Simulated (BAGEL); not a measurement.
# PBE0/6-31G(d) (density fitting with qzvpp-jkfit, spherical functions) run of C2HF3O (SMILES FC1OC1(F)F)

Aim: the energy change on altering one bond length of C2HF3O at PBE0/6-31G* (density fitting with qzvpp-jkfit, spherical functions), from 2 runs. 

The calculation is run with BAGEL 1.2.2.

1 further run of the same task is left out (set aside as unsound or not needed).

### Step 1. The molecule

The species is C2HF3O (7 atoms), meant as a singlet with charge 0. SMILES: `FC1OC1(F)F`. Geometry: relaxed at PBE0-D4/def2-TZVP.

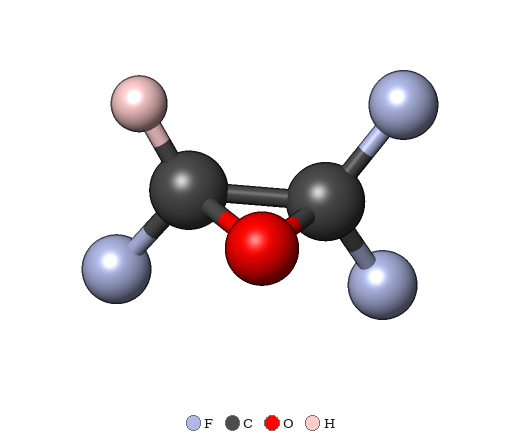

The structure, seen from a chosen angle (fluorine light blue, carbon dark grey, oxygen red, hydrogen pink).

### Step 2. The energy at PBE0/6-31G(d) (density fitting with qzvpp-jkfit, spherical functions)

The input, job.json:

```json
{ "bagel" : [

{
  "title" : "molecule",
  "basis" : "6-31gs.json",
  "df_basis" : "qzvpp-jkfit",
  "angstrom" : "true",
  "geometry" : [
    { "atom" : "F", "xyz" : [   -0.633400,   -1.685800,    0.231100 ] },
    { "atom" : "C", "xyz" : [   -0.181400,   -0.473900,    0.556500 ] },
    { "atom" : "O", "xyz" : [    1.148600,   -0.190200,    0.135600 ] },
    { "atom" : "C", "xyz" : [    0.132100,    0.478800,   -0.484100 ] },
    { "atom" : "F", "xyz" : [   -0.069200,    0.209600,   -1.763100 ] },
    { "atom" : "F", "xyz" : [    0.091600,    1.791700,   -0.299600 ] },
    { "atom" : "H", "xyz" : [   -0.427000,   -0.198200,    1.577800 ] }
  ]
},
{
  "title" : "ks",
  "xc_func" : "pbe0"
},
{
  "title" : "print",
  "file" : "orbitals.molden",
  "orbitals" : "true"
}

]}
```

The basis set 6-31G* is read from a file made from the Basis Set Exchange's data (not shown).

The run is started by

```bash
$ BAGEL_NUM_THREADS=1 BAGEL job.json > job.out
```

Standard output:

```text
* using 1 threads per process

  ===============================================================
  ===============================================================

  *** Geometry ***

  { "atom" : "F", "xyz" : [     -1.196953,     -3.185700,      0.436716 ] },
  { "atom" : "C", "xyz" : [     -0.342796,     -0.895541,      1.051633 ] },
  { "atom" : "O", "xyz" : [      2.170539,     -0.359426,      0.256247 ] },
  { "atom" : "C", "xyz" : [      0.249633,      0.904801,     -0.914816 ] },
  { "atom" : "F", "xyz" : [     -0.130769,      0.396087,     -3.331776 ] },
  { "atom" : "F", "xyz" : [      0.173099,      3.385822,     -0.566162 ] },
  { "atom" : "H", "xyz" : [     -0.806913,     -0.374544,      2.981610 ] },

  Number of auxiliary basis functions:      476

  Since a DF basis is specified, we compute 2- and 3-index integrals:
    o Being stored without compression. Storage requirement is 0.028 GB

  Number of basis functions:       86
  Number of electrons      :       48

    * METHOD: MOLECULE                             0.24

  *** Kohn-Sham DFT ***

    * Removing 14297 points whose weight is below 1.00e-10
    * Grid points: 90045

  === Nuclear Repulsion ===
   258.0907680570

       - DIIS with orbital gradients will be used.

  === KS iteration (pbe0 / 6-31gs.json) ===
      0       -415.24937649          0.15023830           0.36
      1       -384.56907564          0.21161976           0.65
      2       -343.03823253          0.22099348           0.35
      3       -425.55341076          0.16684622           0.34
      4       -448.34422171          0.06641603           0.34
      5       -449.98524381          0.04926941           0.36
      6       -450.95506614          0.01513882           0.35
      7       -451.03217715          0.00785717           0.34
      8       -451.06160877          0.00148736           0.35
      9       -451.06161843          0.00147774           0.35
     10       -451.06257135          0.00033862           0.36
     11       -451.06261962          0.00009020           0.38
     12       -451.06262374          0.00002186           0.34
     13       -451.06262395          0.00000537           0.34
     14       -451.06262396          0.00000320           0.35
     15       -451.06262396          0.00000053           0.34
     16       -451.06262396          0.00000013           0.34
     17       -451.06262396          0.00000005           0.34
     18       -451.06262396          0.00000003           0.34
     19       -451.06262396          0.00000001           0.34
    * SCF iteration converged.

    * Permanent dipole moment:
           (    0.396406,    -0.120972,    -0.535068) a.u.

    * METHOD: KS                                   7.83

    * METHOD: PRINT                                0.03

  ===============================================================
```

Wall time 8.4 s (1 thread of AMD EPYC 7B13 (Zen 3), shared host); peak memory 0.39 GiB.

### Step 3. The distorted shape at the same level

The input, input.json:

```json
{ "bagel": [

{
  "title": "molecule",
  "basis": "6-31gs.json",
  "df_basis": "qzvpp-jkfit",
  "angstrom": true,
  "geometry": [
    { "atom": "F", "xyz": [   -0.627324,   -1.882753,    0.203422 ] },
    { "atom": "C", "xyz": [   -0.175324,   -0.670853,    0.528822 ] },
    { "atom": "O", "xyz": [    1.154676,   -0.387153,    0.107922 ] },
    { "atom": "C", "xyz": [    0.138176,    0.281847,   -0.511778 ] },
    { "atom": "F", "xyz": [   -0.063124,    0.012647,   -1.790778 ] },
    { "atom": "F", "xyz": [    0.091600,    1.791700,   -0.299600 ] },
    { "atom": "H", "xyz": [   -0.420924,   -0.395153,    1.550122 ] }
  ]
},
{ "title": "ks", "xc_func": "pbe0" },
{ "title": "print", "file": "orbitals.molden", "orbitals": true }

]}
```

The basis set 6-31G* is read from a file made from the Basis Set Exchange's data (not shown).

The run is started by

```bash
$ BAGEL_NUM_THREADS=1 BAGEL input.json > input.out
```

Standard output:

```text
* using 1 threads per process

  ===============================================================
  ===============================================================

  *** Geometry ***

  { "atom" : "F", "xyz" : [     -1.185471,     -3.557888,      0.384412 ] },
  { "atom" : "C", "xyz" : [     -0.331314,     -1.267728,      0.999329 ] },
  { "atom" : "O", "xyz" : [      2.182021,     -0.731613,      0.203943 ] },
  { "atom" : "C", "xyz" : [      0.261115,      0.532614,     -0.967120 ] },
  { "atom" : "F", "xyz" : [     -0.119287,      0.023899,     -3.384080 ] },
  { "atom" : "F", "xyz" : [      0.173099,      3.385822,     -0.566162 ] },
  { "atom" : "H", "xyz" : [     -0.795431,     -0.746731,      2.929306 ] },

  Number of auxiliary basis functions:      476

  Since a DF basis is specified, we compute 2- and 3-index integrals:
    o Being stored without compression. Storage requirement is 0.028 GB

  Number of basis functions:       86
  Number of electrons      :       48

    * METHOD: MOLECULE                             0.24

  *** Kohn-Sham DFT ***

    * Removing 14015 points whose weight is below 1.00e-10
    * Grid points: 90327

  === Nuclear Repulsion ===
   251.2716789912

       - DIIS with orbital gradients will be used.

  === KS iteration (pbe0 / 6-31gs.json) ===
      0       -415.99389176          0.14904801           0.36
      1       -390.57126088          0.19863099           0.67
      2       -328.04805003          0.22970471           0.35
      3       -428.76776751          0.16213273           0.34
      4       -445.45063472          0.08555943           0.34
      5       -449.97825550          0.04660471           0.35
      6       -450.69173189          0.02631405           0.35
      7       -451.01857544          0.00743169           0.35
      8       -451.03622437          0.00384126           0.35
      9       -451.04180687          0.00098298           0.34
     10       -451.04219581          0.00019508           0.34
     11       -451.04221260          0.00004648           0.36
     12       -451.04221370          0.00001789           0.34
     13       -451.04221386          0.00000386           0.34
     14       -451.04221386          0.00000236           0.35
     15       -451.04221386          0.00000111           0.34
     16       -451.04221386          0.00000034           0.34
     17       -451.04221386          0.00000014           0.34
     18       -451.04221386          0.00000005           0.35
     19       -451.04221386          0.00000002           0.35
     20       -451.04221386          0.00000000           0.34
    * SCF iteration converged.

    * Permanent dipole moment:
           (    0.365918,     0.242358,    -0.527840) a.u.

    * METHOD: KS                                   8.14

    * METHOD: PRINT                                0.03

  ===============================================================
```

Wall time 8.7 s (1 thread of AMD EPYC 7B13 (Zen 3), shared host); peak memory 0.39 GiB.

### Step 4. Results

At PBE0/6-31G* (density fitting with qzvpp-jkfit, spherical functions):

```
                                                         quantity          value
                                        first shape: total energy  -451.06262 Eh
                                       first shape: dipole moment         1.72 D
                                         first shape: HOMO energy       -9.10 eV
                                         first shape: LUMO energy        2.84 eV
                                       first shape: HOMO–LUMO gap       11.93 eV
                                    distorted shape: total energy  -451.04221 Eh
                                   distorted shape: dipole moment         1.74 D
                                     distorted shape: HOMO energy       -9.47 eV
                                     distorted shape: LUMO energy        1.20 eV
                                   distorted shape: HOMO–LUMO gap       10.68 eV
energy change with the C4–F6 bond stretched from 1.326 to 1.525 Å       0.555 eV
```

In words: With the C4–F6 bond stretched from 1.326 to 1.525 Å the energy rises by 0.56 eV (53.6 kJ/mol). The first shape isn't relaxed at this level, so the change isn't measured from a minimum.
